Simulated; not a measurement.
# Quasiparticle gap of SrCl2 (fluorite (111) film, 2 layers), part 2 of 2

How far does one-shot GW move the LDA gap of SrCl2 (fluorite (111) film, 2 layers)?

LDA, then G0W0 on it, plane waves, PAW. Known limits of the many-body steps: finite bands, screening cutoff and k mesh; no spin-orbit coupling in G0W0; screening cutoff under 40 eV in some runs.

So far. Step 3 (The LDA band structure): Over mesh and path the gap is 5.010 eV, from k = (0.500, 0.000, 0.000) to k = Γ. The least direct gap found is 5.268 eV, at k = Γ. The program's warnings for this run: xc potential rough in thin density.

**4. G0W0 on the 3×3×1 mesh**

G0W0 replaces the xc potential by a self-energy built once from the orbitals of the start. Levels are corrected in the window of bands that the input names, at points of the mesh.

This step: G0W0 on LDA, plane waves, PAW.

Input file input.yaml:

```yaml
crystal:
  lattice:
    - [4.9332718803, 0.0, 0.0]
    - [-2.4666359402, 4.2723387721, 0.0]
    - [0.0, 0.0, 34.6]
  atoms:
    - { symbol: Cl, position: [0.6666666667, 0.3333333333, 0.5283983779] }
    - { symbol: Sr, position: [0.0, 0.0, 0.5542290887] }
    - { symbol: Cl, position: [0.3333333333, 0.6666666667, 0.5823571795] }
    - { symbol: Cl, position: [0.3333333333, 0.6666666667, 0.4176428205] }
    - { symbol: Sr, position: [0.6666666667, 0.3333333333, 0.4457709113] }
    - { symbol: Cl, position: [0.0, 0.0, 0.4716016221] }
  periodic: [true, true, false]
kpoints:
  mp_grid: { grid: [3, 3, 1] }
hamiltonian:
  xc: lda
scf:
  occupations: { method: fixed }
  convergence: { dr2_threshold: 1.0e-10 }
gw:
  n_empty_bands: 867
  ecut_chi: 65.0
  qp_bands: [v2, c2]
  qp_kpoints: band_edges
  screening: { model: contour_deformation }
```

Command:

```
> dft run input.yaml --threads 4 --pin off --max-ram 17510MiB --backend cpu --events-out ev --progress --plain --runs-dir out
```

Numbers of over 12 decimals in the logs are rounded to 6 here.

Log:

```text
[...]
Crystal: 6 atoms, lattice volume = 729.251 Å³
Basis set: ecut = 420 eV, 14269 PW (Γ)
Bands: 30, of which v1, the nominal top of the filled ones, is band 24 counted from 1 (23 counted from 0)
Symmetry: 12 space group operations
[...]
k-points: 3 of 9
[...]
SCF iter   1: F=—  HF=-11079.319544 eV  |F-HF|=—  |Δ(HF+E_count)|=         —  Δρ=2.96e-3  dr2=6.82e-2  ethr=1.77e-3  ⟨swp⟩=8.3  Hψ=545  notcnv=0  defer=14
[...]
SCF iter  10: F=-11079.299033 eV  HF=-11079.299033 eV  |F-HF|=6.18e-11  |Δ(HF+E_count)|=  1.09e-10  Δρ=3.02e-8  dr2=8.22e-12  ethr=1.00e-12  ⟨swp⟩=30.7  Hψ=864  notcnv=0
SCF 1 converged in 10 iterations: F = -11079.299033 eV  dr2 = 8.22e-12
[...]
G₀W₀ screening: q 1/3
[... further progress lines ...]
[...]
SCF converged after 10 iterations
Free energy (F): -11079.299033 eV
[...]
Internal energy: -11079.299033 eV  (E = F + TS)
E sigma→0 (E₀):  -11079.299033 eV
Fermi energy:    -7.228875 eV
[...]
--- Band table (eV) ---
  k-point 0: bands = [... 20 lower, -7.7100, -7.6001, -7.4436, -7.4436, -2.1760, -1.4726 (-1.4726°), -1.1138, -1.1138, ... 2 higher]
  k-point 1: bands = [... 20 lower, -7.5593, -7.5415, -7.4542, -7.2388, -1.4420, -1.0483 (-1.0483°), -0.8409 (-0.8409°), -0.7667 (-0.7667°), ... 2 higher]
  k-point 2: bands = [... 20 lower, -7.5024, -7.4613, -7.4613, -7.2289, -1.2465, -0.8567, -0.8567, -0.3931, ... 2 higher]
  ° read free of the cell's end (the report's vacuum.weakly_bound_levels)
--- G₀W₀: contour deformation, 5 samples at zero and on the imaginary axis and 1 off it, 9 q-points, 867 empty bands' worth ---
  eigenvalues of the whole cell's RPA ε∞ on this k-mesh (on a slab, of 1 + 4πα/V) = 1.1497, 1.4496, 1.4496; static W/v taken at q = 0 is 0.759711
  gw.qp_kpoints: band_edges: 3 of 3 stored k-points solved, in 1 pass; an edge of the gap read off the rows below is read off those points alone
    ik  band        ε_KS         Σx   Σc(E_QP)       V_xc       Z   E_QP_lin       E_QP  E_QP is
     0    23     -7.4436   -20.8647     2.5138   -16.7599  0.8033    -9.0661    -9.0346  root
     0    24     -7.4436   -20.8647     2.5138   -16.7599  0.8033    -9.0661    -9.0346  root
     0    25     -2.1760    -3.8610    -2.6344    -7.7634  0.8756    -0.8947    -0.9081  root
     0    26     -1.4726    -3.2935    -2.1462    -6.6001  0.8843    -0.3007    -0.3122  root
     1    23     -7.4542   -20.5520     2.5361   -16.3878  0.8014    -9.1174    -9.0823  root
     1    24     -7.2388   -20.6700     2.5283   -16.5289  0.8020    -8.8851    -8.8515  root
     1    25     -1.4420    -5.1886    -3.2233   -10.1400  0.8537     0.3160     0.2860  root
     1    26     -1.0483    -4.1372    -2.7165    -8.3606  0.8678     0.4810     0.4585  root
     2    23     -7.4613   -20.6235     2.4767   -16.5746  0.8039    -9.0638    -9.0334  root
     2    24     -7.2289   -20.7042     2.5187   -16.5910  0.8017    -8.8561    -8.8234  root
     2    25     -1.2465    -5.6385    -3.3058   -10.6768  0.8483     0.5167     0.4860  root
     2    26     -0.8567    -5.0678    -3.2302   -10.0774  0.8536     0.9575     0.9227  root
```

It took 4 min on 4 threads of Arm Neoverse V1, shared host; peak memory 6.6 GiB.

This step gave:

```yaml
bands_summed: 891
plane_waves_in_the_screening_matrix: 879
q_points_in_the_mesh: 9
g0w0_gap_over_the_corrected_points: 7.915 eV
k_of_the_valence_top: 0.3333, 0.3333, 0
k_of_the_conduction_bottom: 0, 0, 0
starting_gap_on_the_mesh: 5.053 eV
z_at_the_valence_top: 0.8017
z_at_the_conduction_bottom: 0.8756
least_direct_g0w0_gap_over_the_corrected_points: 8.127 eV
```

Over all 3 irreducible mesh points the G0W0 gap is 7.915 eV, from k = (0.333, 0.333, 0.000) to k = Γ. The LDA gap of this run on the mesh is 5.053 eV. The two states that bound the G0W0 gap lie that far apart at the start, so the correction of the gap is 7.915 − 5.053 = +2.862 eV. The start of this run differs from the step before in mesh (6×6×1 and 3×3×1).

Labels follow the order of the start: v1 is the top filled band, c1 the lowest empty one; levels that stay degenerate share a row, the window can cut a multiplet, doubted levels are not marked in this list, bands outside the window were not corrected, and the list may be a part of the corrected levels. Levels before and after the correction, in eV, zero at the valence-band top of each column:

|  | conduction bottom | valence top |
| --- | --- | --- |
| Kohn-Sham | 5.05 | 0.00 |
| G0W0 | 7.92 | 0.00 |

|  | level | occupation | energy (eV) |
| --- | --- | --- | --- |
| Kohn-Sham | Γ v2-v1 | 2 | -0.215 |
| Kohn-Sham | Γ c1 | 0 | 5.053 |
| Kohn-Sham | Γ c2 | 0 | 5.756 |
| Kohn-Sham | (0.333 0.333 0) v2 | 2 | -0.232 |
| Kohn-Sham | (0.333 0.333 0) v1 | 2 | 0.000 |
| Kohn-Sham | (0.333 0.333 0) c1 | 0 | 5.982 |
| Kohn-Sham | (0.333 0.333 0) c2 | 0 | 6.372 |
| G0W0 | Γ v2-v1 | 2 | -0.211 |
| G0W0 | Γ c1 | 0 | 7.915 |
| G0W0 | Γ c2 | 0 | 8.511 |
| G0W0 | (0.333 0.333 0) v2 | 2 | -0.210 |
| G0W0 | (0.333 0.333 0) v1 | 2 | 0.000 |
| G0W0 | (0.333 0.333 0) c1 | 0 | 9.309 |
| G0W0 | (0.333 0.333 0) c2 | 0 | 9.746 |

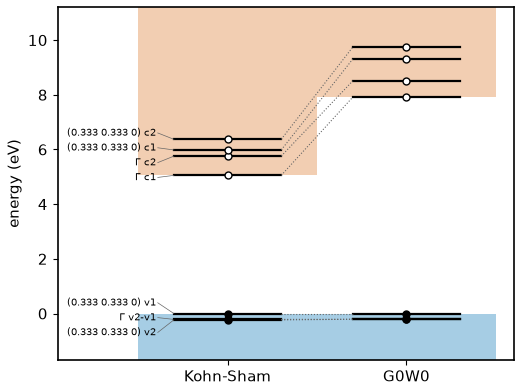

Levels before and after the correction. Shaded: valence and conduction bands. Filled marks are occupied levels, open marks empty ones.

The parts of the quasiparticle energy for the two states that bound the G0W0 gap, in eV on the run's own scale (QP = start + Σx + Σc − Vxc, with Σc at the quasiparticle energy):

| edge | k | band | start | Σx | Σc | Vxc | Z | QP |
| --- | --- | --- | --- | --- | --- | --- | --- | --- |
| valence top | (0.333, 0.333, 0.000) | 24 | −7.229 | −20.704 | 2.519 | −16.591 | 0.802 | −8.823 |
| conduction bottom | Γ | 25 | −2.176 | −3.861 | −2.634 | −7.763 | 0.876 | −0.908 |

**5. Spin-orbit coupling**

This run has two-component orbitals with spin-orbit coupling.

This step: DFT, LDA with spin-orbit coupling, plane waves, PAW.

input.yaml, the sections that differ from step 4:

```yaml
kpoints:
  mp_grid: { grid: [6, 6, 1] }
  band_path:
    path: [[0.0, 0.0, 0.0], [0.5, 0.0, 0.0], [0.3333333333, 0.3333333333, 0.0]]
    npoints: 1
scf:
  occupations: { method: fixed }
  n_extra_bands: 12
magnetization:
  noncollinear: true
  spin_orbit: true
output:
  eigenvalues: true
  forces: true
  stress: true
# crystal, hamiltonian: as in step 4
# gw: removed
```

Log:

```text
[...]
non-collinear run that drives no moment, with spin-orbit: no starting moment large enough to seed its density (crystal.atoms[].spin), no starting occupations that ask for one, no magnetisation constraint and no magnetic field, so the semilocal B_xc is pinned to zero
Crystal: 6 atoms, lattice volume = 729.251 Å³
Basis set: ecut = 420 eV, 14269 PW (Γ)
Bands: 60, of which v1, the nominal top of the filled ones, is band 48 counted from 1 (47 counted from 0)
Symmetry: 12 space group operations + 12 with time reversal
[...]
k-points: 7 of 36
Projection manifold: j_resolved (fully-relativistic pseudo-atomic orbitals)
[...]
SCF iter   1: F=—  HF=-11081.409168 eV  |F-HF|=—  |Δ(HF+E_count)|=         —  Δρ=1.27e-2  dr2=2.80e0  dr2_m=0.00e0 (ungated)  ethr=3.10e-3  |M|=0.00e0 ∫|m|=0.00e0 μB  |m|>n=0.0e0 m-floor=0.0e0 τ_xc=0.0e0  β_m=0.30  ⟨swp⟩=12.4  Hψ=1207  notcnv=0  defer=72
[...]
spin=Noncollinear: Resta preconditioning applied to the charge; magnetization (m_x, m_y, m_z) channels mix plain (no charge-response kernel on spin).
SCF iter   2: F=—  HF=-11080.656646 eV  |F-HF|=—  |Δ(HF+E_count)|=   7.53e-1  Δρ=6.15e-3  dr2=6.39e-1  dr2_m=0.00e0 (ungated)  ethr=3.10e-3  |M|=0.00e0 ∫|m|=0.00e0 μB  |m|>n=0.0e0 m-floor=0.0e0 τ_xc=0.0e0  β_m=0.42  ⟨swp⟩=5.6  Hψ=445  notcnv=0  defer=60
[...]
SCF iter   8: F=-11080.513600 eV  HF=-11080.513600 eV  |F-HF|=7.41e-9  |Δ(HF+E_count)|=   2.86e-7  Δρ=3.19e-6  dr2=3.98e-8  dr2_m=0.00e0 (ungated)  ethr=2.08e-10  |M|=0.00e0 ∫|m|=0.00e0 μB  |m|>n=0.0e0 m-floor=0.0e0 τ_xc=0.0e0  ⟨swp⟩=30.6  Hψ=2566  notcnv=0
SCF 1 converged in 8 iterations: F = -11080.513600 eV  dr2 = 3.98e-8
[...]
SCF converged after 8 iterations
Magnetization: |M| = 0.0000 μB,  M = (+0.0000, +0.0000, +0.0000) μB
Absolute magnetization: 0.0000 μB (∫|m|)
  site 0: m = (+0.0000, +0.0000, +0.0000) μB, |m| = 0.0000 μB  (R = 1.18 Å)
  site 1: m = (+0.0000, +0.0000, +0.0000) μB, |m| = 0.0000 μB  (R = 1.18 Å)
  site 2: m = (+0.0000, +0.0000, +0.0000) μB, |m| = 0.0000 μB  (R = 1.24 Å)
  site 3: m = (+0.0000, +0.0000, +0.0000) μB, |m| = 0.0000 μB  (R = 1.24 Å)
  site 4: m = (+0.0000, +0.0000, +0.0000) μB, |m| = 0.0000 μB  (R = 1.18 Å)
  site 5: m = (+0.0000, +0.0000, +0.0000) μB, |m| = 0.0000 μB  (R = 1.18 Å)
Free energy (F): -11080.513600 eV
[...]
Internal energy: -11080.513600 eV  (E = F + TS)
E sigma→0 (E₀):  -11080.513600 eV
Fermi energy:    -7.184742 eV
[...]
--- Forces (eV/Å), atoms counted from 1 ---
  atom   1  Cl    -0.00000000     0.00000000    -0.00108103
  atom   2  Sr     0.00000000     0.00000000    -0.00089970
  atom   3  Cl    -0.00000000    -0.00000000    -0.00056094
  atom   4  Cl     0.00000000     0.00000000     0.00056094
  atom   5  Sr    -0.00000000    -0.00000000     0.00089970
  atom   6  Cl    -0.00000000    -0.00000000     0.00108103
  max |Σ_I F_I| component: 4.05e-18 eV/Å
--- 2D stress c σ (N/m, compression-positive) ---
       -2.978802       0.000000       0.000000
       -0.000000      -2.978802      -0.000000
        0.000000       0.000000       0.000000
  P = ½ c Tr σ = -2.9788 N/m
--- Band table (eV; the first three rows and the last of 7) ---
  k-point 0: bands = [... 44 lower, -7.4717, -7.4717, -7.3946, -7.3946, -2.1766, -2.1766, -1.4734 (-1.4734°), -1.4734 (-1.4734°), ... 8 higher]
  k-point 1: bands = [... 44 lower, -7.4462, -7.4462, -7.3991, -7.3991, -1.7789, -1.7789, -1.3329 (-1.3329°), -1.3329 (-1.3329°), ... 8 higher]
  k-point 2: bands = [... 44 lower, -7.4448, -7.4448, -7.2370, -7.2370, -1.4425, -1.4425, -1.0501 (-1.0501°), -1.0501 (-1.0501°), ... 8 higher]
  k-point 6: bands = [... 44 lower, -7.4557, -7.4557, -7.2272, -7.2272, -1.2473, -1.2473, -0.8638, -0.8638, ... 8 higher]
  ° read free of the cell's end (the report's vacuum.weakly_bound_levels)
```

Elapsed: 40 s, on 4 threads; peak memory 2.4 GiB; 2.6 min of CPU time.

Numbers from this step:

```
gap                             : 5.008 eV
valence top at                  : M
conduction bottom at            : Γ
least direct gap                : 5.218 eV
cell height                     : 34.6 Å
thickness between outer atoms   : 5.699 Å
ionisation potential (top face) : 7.185 eV
electron affinity (top face)    : 2.177 eV
```

Over mesh and listed points the gap is 5.008 eV, from k = (0.500, 0.000, 0.000) to k = Γ. The least direct gap found is 5.218 eV, at k = Γ. LDA+SOC against LDA: 5.008 − 5.010 = −0.002 eV, with the same mesh, set of files (read in its fully relativistic form for the spin-orbit run) and cutoff, and both edges at the same k points. The spin-orbit run sees mesh and listed points alone, so its gap is an upper bound: the coupling can move an edge off these points, and the change over the zone, its sign included where it is small, is not known.

**6. The runs together**

Each gap is the least one over the points named; times are wall times on shared hosts, not benchmarks. A G0W0 time includes the run's own self-consistent start. Runs with listed points see these and the mesh alone, so an edge that moves elsewhere is missed. Rows marked * are further runs, not shown as steps, whose inputs differ from the G0W0 step on the same start in the columns given; solver thresholds can differ too.

| level | mesh | files, cutoff | bands summed, screening | points | gap (eV) | valence top | conduction bottom | least direct gap (eV) | time |
| --- | --- | --- | --- | --- | --- | --- | --- | --- | --- |
| LDA | 6×6×1 | soft_2 PAW, 420 eV | - | mesh and path | 5.010 | (0.500, 0.000, 0.000) | Γ | 5.268 | 10 s |
| LDA+SOC | 6×6×1 | soft_2 PAW, 420 eV | - | mesh and listed points | 5.008 | (0.500, 0.000, 0.000) | Γ | 5.218 | 40 s |
| G0W0@LDA* | 3×3×1 | soft_2 PAW, 420 eV | 381, 36 eV | all 3 irreducible mesh points | 7.762 | (0.333, 0.333, 0.000) | Γ | 7.968 | 55 s |
| G0W0@LDA | 3×3×1 | soft_2 PAW, 420 eV | 891, 65 eV | all 3 irreducible mesh points | 7.915 | (0.333, 0.333, 0.000) | Γ | 8.127 | 4 min |

**7. Summary of results**

* LDA gap over mesh and path: 5.010 eV, from k = (0.500, 0.000, 0.000) to k = Γ
* G0W0@LDA gap over all 3 irreducible mesh points: 7.915 eV, from k = (0.333, 0.333, 0.000) to k = Γ
* LDA+SOC gap over mesh and listed points: 5.008 eV
* GW settings: 3×3×1 mesh, 867 empty bands, screening to 65 eV
* known limits: finite bands, screening cutoff and k mesh; no spin-orbit coupling in G0W0; screening cutoff under 40 eV in some runs

In words: Over all 3 irreducible mesh points the G0W0 gap is 7.915 eV, from k = (0.333, 0.333, 0.000) to k = Γ. The LDA gap of this run on the mesh is 5.053 eV. The two states that bound the G0W0 gap lie that far apart at the start, so the correction of the gap is 7.915 − 5.053 = +2.862 eV. The valence state moves by −8.823 − (−7.229) = −1.594 eV and the conduction state by −0.908 − (−2.176) = +1.268 eV, on the run's own scale; with 381 bands the edge states move by −1.391 and +1.318 eV, so the split between the edges depends on the bands and cutoff. Over mesh and path, LDA puts the valence top at k = (0.500, 0.000, 0.000), where no G0W0 correction was computed. The G0W0 gap over the whole zone is therefore not known from this run; at its settings it can only be equal to or under the 7.915 eV found, and no correction is carried over from another point. For the start itself the gap is 5.010 eV over mesh and path and 5.053 eV on the mesh of the G0W0 run, in runs that differ in mesh (6×6×1 and 3×3×1). From 381 bands and 36 eV to 891 bands and 65 eV the gap moves by 7.915 − 7.762 = +0.153 eV; bands and screening cutoff rise together, so their parts are not told apart. Two runs can't test a law of convergence, so the limit is not known. LDA+SOC against LDA: 5.008 − 5.010 = −0.002 eV, with the same mesh, set of files (read in its fully relativistic form for the spin-orbit run) and cutoff, and both edges at the same k points. The spin-orbit run sees mesh and listed points alone, so its gap is an upper bound: the coupling can move an edge off these points, and the change over the zone, its sign included where it is small, is not known. What spin-orbit coupling does to the G0W0 levels was not computed, so no sum with the G0W0 gap is formed. The G0W0 runs are scalar-relativistic. No pair of G0W0 runs that differ in the mesh alone is shown (3×3×1 is a supercell whose nearest images lie 15 Å apart), so the error from the mesh is not known here. G0W0 is shown with one set of atomic data (soft_2 PAW), so the error from the files is not known here. A screening cutoff under 40 eV is crude: G0W0@LDA with 381 bands at 36 eV.

[Paths, hosts, dates, memory and timing lines, banners, echoed tables and standing remarks are left out of the program output.]

[Logs are printed without paths, hosts, clocks, repeated set-up lines and the standing remarks that a program may print on its own settings, such as how far it seeks lower states.]

[Runs of the session that timed out or met a known fault of the program may be left out.]

[Cells called generated may have been cut or substituted from an entry of the Crystallography Open Database or the Materials Project.]

[Hosts, paths, dates, database ids (printed as entryN), source tags and the programs' standing remarks are cut or masked in the printed files.]
